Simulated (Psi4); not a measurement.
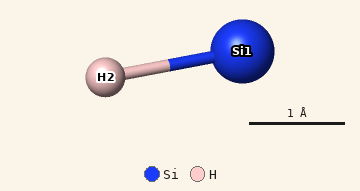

*The structure as given in the input (ball-and-stick view, seen at a tilt; atoms are numbered from 1 in the order of the input).*

Bond lengths as drawn: H–Si 1.53 Å.

**Geometry relaxation, with input and output: SiH (part 1 of 2)**

- system: SiH, multiplicity 2
- method: HF/cc-pVQZ, UHF (Psi4 1.11)

The geometry comes from this level: PBE0-D4/def2-TZVP.

### Input (input.inp)
```
memory 1.6 GB

molecule mol {
  0 2
  Si     0.000000     0.000000    -0.007580
  H      0.000000     0.000000     1.524140
  symmetry c1
}

set globals {
  basis         cc-pVQZ
  reference     uhf
  puream        true
  scf_type      pk
  g_convergence gau_tight
  geom_maxiter  50
  maxiter       100
}

optimize('scf')
print_variables()
```

Command:
```bash
psi4 input.inp input.out -n 1
```

### What the program printed
```
Psi4 1.11 release

gradient() will perform analytic gradient computation.

   => Loading Basis Set <=

    Name: CC-PVQZ
    Role: ORBITAL
    Keyword: BASIS

         ---------------------------------------------------------
                                   SCF
                              UHF Reference
                        1 Threads,   1525 MiB Core
         ---------------------------------------------------------

  ==> Geometry <==

    Molecular point group: c1
    Full point group: C_inf_v

    Geometry (in Angstrom), charge = 0, multiplicity = 2:

       Center              X                  Y                   Z               Mass
    ------------   -----------------  -----------------  -----------------  -----------------
         SI           0.000000000000     0.000000000000    -0.053259237182    27.976926534650
         H            0.000000000000     0.000000000000     1.478460762818     1.007825032230

  Running in c1 symmetry.

  Rotational constants: A = ************  B =      7.38622  C =      7.38622 [cm^-1]
  Rotational constants: A = ************  B = 221433.26922  C = 221433.26922 [MHz]
  Nuclear repulsion =    4.836707067466639

  Charge       = 0
  Multiplicity = 2
  Electrons    = 15
  Nalpha       = 8
  Nbeta        = 7

  ==> Algorithm <==

  SCF Algorithm Type is PK.
  DIIS enabled.
  MOM disabled.
  Fractional occupation disabled.
  Guess Type is SAD.
  Energy threshold   = 1.00e-08
  Density threshold  = 1.00e-08
  Integral threshold = 1.00e-12

  ==> Primary Basis <==

  Basis Set: CC-PVQZ
    Blend: CC-PVQZ
    Number of shells: 27
    Number of basis functions: 89
    Number of Cartesian functions: 109
    Spherical Harmonics?: true
    Max angular momentum: 4

  ==> Integral Setup <==

  Using in-core PK algorithm.
   Calculation information:
      Number of atoms:                   2
      Number of AO shells:              27
      Number of primitives:             79
      Number of atomic orbitals:       109
      Number of basis functions:        89

      Integral cutoff                 1.00e-12
      Number of threads:                 1

  Performing in-core PK
  Using 16044030 doubles for integral storage.
  We computed 71631 shell quartets total.
  Whereas there are 71631 unique shell quartets.

  ==> DiskJK: Disk-Based J/K Matrices <==

    J tasked:                  Yes
    K tasked:                  Yes
    wK tasked:                  No
    Memory [MiB]:             1144
    Schwarz Cutoff:          1E-12

  Minimum eigenvalue in the overlap matrix is 1.9359843011E-04.
  Reciprocal condition number of the overlap matrix is 3.9722087806E-05.
    Using symmetric orthogonalization.

  ==> Pre-Iterations <==

  SCF Guess: Superposition of Atomic Densities via on-the-fly atomic UHF (no occupation information).

   -------------------------
    Irrep   Nso     Nmo
   -------------------------
     A         89      89
   -------------------------
    Total      89      89
   -------------------------

  ==> Iterations <==

                        Total Energy        Delta E     RMS |[F,P]|

   @UHF iter SAD:  -288.82874138911211   -2.88829e+02   0.00000e+00
   @UHF iter   1:  -289.43124806603765   -6.02507e-01   1.11557e-03 DIIS/ADIIS
   @UHF iter   2:  -289.43978178301239   -8.53372e-03   3.43769e-04 DIIS/ADIIS
   @UHF iter   3:  -289.44129605961450   -1.51428e-03   1.44509e-04 DIIS/ADIIS
   @UHF iter   4:  -289.44168066709625   -3.84607e-04   4.64014e-05 DIIS
   @UHF iter   5:  -289.44173142540740   -5.07583e-05   1.59357e-05 DIIS
   @UHF iter   6:  -289.44173847803461   -7.05263e-06   8.73987e-06 DIIS
   @UHF iter   7:  -289.44174106113127   -2.58310e-06   3.77341e-06 DIIS
   @UHF iter   8:  -289.44174154891550   -4.87784e-07   7.49960e-07 DIIS
   @UHF iter   9:  -289.44174156124450   -1.23290e-08   1.94453e-07 DIIS
   @UHF iter  10:  -289.44174156195180   -7.07303e-10   4.73169e-08 DIIS
   @UHF iter  11:  -289.44174156199421   -4.24052e-11   1.13623e-08 DIIS
   @UHF iter  12:  -289.44174156199654   -2.33058e-12   1.99925e-09 DIIS
  Energy and wave function converged.

  ==> Post-Iterations <==

   @Spin Contamination Metric:   2.314419572E-02
   @S^2 Expected:                7.500000000E-01
   @S^2 Observed:                7.731441957E-01
   @S   Expected:                5.000000000E-01
   @S   Observed:                5.000000000E-01

    Orbital Energies [Eh]
    ---------------------

    Alpha Occupied:

       1A    -68.809076     2A     -6.154468     3A     -4.264203
       4A     -4.254810     5A     -4.252337     6A     -0.655919
       7A     -0.388749     8A     -0.297552

    Alpha Virtual:

       9A     -0.002912    10A      0.130208    11A      0.180028
      12A      0.205600    13A      0.225677    14A      0.229109
      15A      0.259097    16A      0.263725    17A      0.264635
      18A      0.273051    19A      0.350110    20A      0.514465
      21A      0.708502    22A      0.712687    23A      0.771929
      24A      0.774230    25A      0.774234    26A      0.784249
      27A      0.784360    28A      0.830534    29A      0.830888
      30A      0.835211    31A      0.836895    32A      0.921497
      33A      0.990741    34A      0.996887    35A      1.038610
      36A      1.068595    37A      1.074988    38A      1.185947
      39A      1.394162    40A      1.779547    41A      2.031528
      42A      2.031551    43A      2.082096    44A      2.091650
      45A      2.199619    46A      2.199662    47A      2.208750
      48A      2.210598    49A      2.210793    50A      2.211587
      51A      2.216497    52A      2.229292    53A      2.249752
      54A      2.249769    55A      2.263173    56A      2.264100
      57A      2.308460    58A      2.400815    59A      2.434331
      60A      2.448952    61A      2.611657    62A      2.665378
      63A      2.666325    64A      2.769662    65A      2.776574
      66A      3.233549    67A      3.399202    68A      3.412292
      69A      3.509423    70A      5.125705    71A      5.141700
      72A      6.128917    73A      6.128917    74A      6.369300
      75A      6.369323    76A      6.575200    77A      6.692669
      78A      6.698840    79A      7.005674    80A      7.800858
      81A      8.141618    82A      8.145458    83A      8.361127
      84A      8.361138    85A      8.416651    86A      8.888104
      87A      8.892046    88A      9.183951    89A     11.116833

    Beta Occupied:

       1A    -68.804458     2A     -6.148409     3A     -4.252354
       4A     -4.250423     5A     -4.238850     6A     -0.601418
       7A     -0.366277

    Beta Virtual:

       8A      0.008454     9A      0.049446    10A      0.140378
      11A      0.189586    12A      0.230391    13A      0.234525
      14A      0.265697    15A      0.274263    16A      0.299799
      17A      0.304598    18A      0.306782    19A      0.358800
      20A      0.524089    21A      0.710172    22A      0.731472
      23A      0.778143    24A      0.801225    25A      0.801291
      26A      0.801400    27A      0.801697    28A      0.836551
      29A      0.868785    30A      0.869991    31A      0.871229
      32A      0.930001    33A      1.002815    34A      1.039460
      35A      1.042244    36A      1.070261    37A      1.093767
      38A      1.200352    39A      1.401264    40A      1.783055
      41A      2.040410    42A      2.040675    43A      2.083102
      44A      2.107752    45A      2.211360    46A      2.217008
      47A      2.217153    48A      2.227488    49A      2.232445
      50A      2.232645    51A      2.233099    52A      2.246562
      53A      2.273528    54A      2.274900    55A      2.274994
      56A      2.279716    57A      2.319424    58A      2.407402
      59A      2.433664    60A      2.463012    61A      2.612798
      62A      2.671942    63A      2.674664    64A      2.769683
      65A      2.780172    66A      3.236271    67A      3.400279
      68A      3.421783    69A      3.511486    70A      5.129199
      71A      5.165112    72A      6.129702    73A      6.129702
      74A      6.370437    75A      6.370471    76A      6.575640
      77A      6.692458    78A      6.701128    79A      7.007537
      80A      7.800396    81A      8.140832    82A      8.145685
      83A      8.361011    84A      8.361027    85A      8.419788
      86A      8.887623    87A      8.892494    88A      9.183925
      89A     11.120625

    Final Occupation by Irrep:
              A
    DOCC [     7 ]
    SOCC [     1 ]
    NA   [     8 ]
    NB   [     7 ]

  @UHF Final Energy:  -289.44174156199654

   => Energetics <=

    Nuclear Repulsion Energy =              4.8367070674666390
    One-Electron Energy =                -410.8175923820945741
    Two-Electron Energy =                 116.5391437526313609
    Total Energy =                       -289.4417415619965368

  UHF NO Occupations:
  HONO-2 :    6  A 1.9997485
  HONO-1 :    7  A 1.9886173
  HONO-0 :    8  A 1.0000000
  LUNO+0 :    9  A 0.0113827
  LUNO+1 :   10  A 0.0002515
  LUNO+2 :   11  A 0.0000021
  LUNO+3 :   12  A 0.0000003

Computation Completed

Properties will be evaluated at   0.000000,   0.000000,   0.000000 [a0]

Properties computed using the SCF density matrix

 Multipole Moments:

 ------------------------------------------------------------------------------------
     Multipole            Electronic (a.u.)      Nuclear  (a.u.)        Total (a.u.)
 ------------------------------------------------------------------------------------

 L = 1.  Multiply by 2.5417464519 to convert [e a0] to [Debye]
 Dipole X            :          0.0000000            0.0000000            0.0000000
 Dipole Y            :         -0.0000000            0.0000000           -0.0000000
 Dipole Z            :         -1.3034131            1.3848507            0.0814376
 Magnitude           :                                                    0.0814376

 ------------------------------------------------------------------------------------

	total time  =          4 seconds =       0.07 minutes

         ------------------------------------------------------------
                                   SCF GRAD
         ------------------------------------------------------------

  ==> Geometry <==

    Molecular point group: c1
    Full point group: C_inf_v

    Geometry (in Angstrom), charge = 0, multiplicity = 2:

       Center              X                  Y                   Z               Mass
    ------------   -----------------  -----------------  -----------------  -----------------
         SI           0.000000000000     0.000000000000    -0.053259237182    27.976926534650
         H            0.000000000000     0.000000000000     1.478460762818     1.007825032230

  Nuclear repulsion =    4.836707067466639

  ==> Basis Set <==

  Basis Set: CC-PVQZ
    Blend: CC-PVQZ
    Number of shells: 27
    Number of basis functions: 89
    Number of Cartesian functions: 109
    Spherical Harmonics?: true
    Max angular momentum: 4

  ==> DirectJKGrad: Integral-Direct SCF Gradients <==

    Gradient:                    1
    J tasked:                  Yes
    K tasked:                  Yes
    wK tasked:                  No
    Integrals threads:           1
    Schwarz Cutoff:          1E-12

  -Total Gradient:
     Atom            X                  Y                   Z
    ------   -----------------  -----------------  -----------------
       1       -0.000000000000    -0.000000000000    -0.005162307080
       2        0.000000000000     0.000000000000     0.005162307079

	total time  =          9 seconds =       0.15 minutes

    			-----------------------------------------

    			 OPTKING 3.0: for geometry optimizations

    			        with contributions from

    			-----------------------------------------

	                            ===> Fragment 1 <==

	 Z (Atomic Numbers)          Masses                          Geom
	      14.000000            27.976927          0.00000000  0.00000000 -0.10064537
	       1.000000             1.007825          0.00000000  0.00000000  2.79388593

	 - Coordinate -           - BOHR/RAD -       - ANG/DEG -
	 R(1,2)           =         2.894531           1.531720

	        --- Internal Coordinate Step in ANG or DEG, aJ/ANG or AJ/DEG ---
	-------------------------------------------------------------------------------
	           Coordinate      Previous         Force          Change          New
	           ----------      --------        ------          ------        ------
	               R(1,2)       1.53172       -0.04253       -0.01756       1.51416
	-------------------------------------------------------------------------------

	                                 ==> Convergence Check <==

	Measures of convergence in internal coordinates in au.

	Criteria marked as inactive (o), active & met (*), and active & unmet ( ).

	----------------------------------------------------------------------------------------------~
	   Step    Total Energy     Delta E     Max Force     RMS Force      Max Disp      RMS Disp   ~
	----------------------------------------------------------------------------------------------~
	  Convergence Criteria              o    1.50e-05 *    1.00e-05 *    6.00e-05 *    4.00e-05 *~
	----------------------------------------------------------------------------------------------~
	     1    -289.44174156   -2.89e+02 o    5.16e-03      5.16e-03      3.32e-02      3.32e-02    ~
	----------------------------------------------------------------------------------------------

Next Geometry in Ang
	Fragment 1 (Ang)

	   Si   0.0000000000   0.0000000000  -0.0444802013
	    H   0.0000000000   0.0000000000   1.4696817269

    Structure for next step:
    Molecular point group: c1
    Full point group: C_inf_v

    Geometry (in Angstrom), charge = 0, multiplicity = 2:

    SI           0.000000000000     0.000000000000    -0.052648727749
    H            0.000000000000     0.000000000000     1.461513200469

gradient() will perform analytic gradient computation.

  ==> Geometry <==

    Molecular point group: c1
    Full point group: C_inf_v

    Geometry (in Angstrom), charge = 0, multiplicity = 2:

       Center              X                  Y                   Z               Mass
    ------------   -----------------  -----------------  -----------------  -----------------
         SI           0.000000000000     0.000000000000    -0.052648727749    27.976926534650
         H            0.000000000000     0.000000000000     1.461513200469     1.007825032230

  Running in c1 symmetry.

  Rotational constants: A = ************  B =      7.55851  C =      7.55851 [cm^-1]
  Rotational constants: A = ************  B = 226598.48075  C = 226598.48075 [MHz]
  Nuclear repulsion =    4.892793043675713

  Charge       = 0
  Multiplicity = 2
  Electrons    = 15
  Nalpha       = 8
  Nbeta        = 7

  ==> Algorithm <==

  SCF Algorithm Type is PK.
  DIIS enabled.
  MOM disabled.
  Fractional occupation disabled.
  Guess Type is READ.
  Energy threshold   = 1.00e-08
  Density threshold  = 1.00e-08
  Integral threshold = 1.00e-12

   => Loading Basis Set <=

    Name: CC-PVQZ
    Role: ORBITAL
    Keyword: BASIS

  Reading orbitals from file scr/input.mol.48969.180.npy, no projection.

  ==> DiskJK: Disk-Based J/K Matrices <==

    J tasked:                  Yes
    K tasked:                  Yes
    wK tasked:                  No
    Memory [MiB]:             1144
    Schwarz Cutoff:          1E-12

  Minimum eigenvalue in the overlap matrix is 1.8799874829E-04.
  Reciprocal condition number of the overlap matrix is 3.8427670112E-05.
    Using symmetric orthogonalization.

  ==> Pre-Iterations <==

  SCF Guess: Orbitals guess was supplied from a previous computation.

   -------------------------------------------------------
    Irrep   Nso     Nmo     Nalpha   Nbeta   Ndocc  Nsocc
   -------------------------------------------------------
     A         89      89       8       7       7       1
   -------------------------------------------------------
    Total      89      89       8       7       7       1
   -------------------------------------------------------

  ==> Iterations <==

                        Total Energy        Delta E     RMS |[F,P]|

   @UHF iter   0:  -289.44600784194654   -2.89446e+02   3.09843e-04
   @UHF iter   1:  -289.44182103898788    4.18680e-03   2.27413e-05 DIIS
   @UHF iter   2:  -289.44182524036296   -4.20138e-06   5.17206e-06 DIIS
   @UHF iter   3:  -289.44182549572514   -2.55362e-07   1.65589e-06 DIIS
   @UHF iter   4:  -289.44182554256395   -4.68388e-08   3.86116e-07 DIIS
   @UHF iter   5:  -289.44182554595966   -3.39571e-09   1.25756e-07 DIIS
   @UHF iter   6:  -289.44182554636120   -4.01542e-10   4.50852e-08 DIIS
   @UHF iter   7:  -289.44182554641549   -5.42855e-11   2.00185e-08 DIIS
   @UHF iter   8:  -289.44182554642657   -1.10845e-11   1.01755e-08 DIIS
   @UHF iter   9:  -289.44182554643055   -3.97904e-12   3.06597e-09 DIIS
  Energy and wave function converged.

  ==> Post-Iterations <==
```

Time and hardware: the Psi4 run behind this (2 atoms in its input) took 42 s of wall time on one thread of Intel Xeon at 2.7 GHz. The host was shared, so the time is rough.
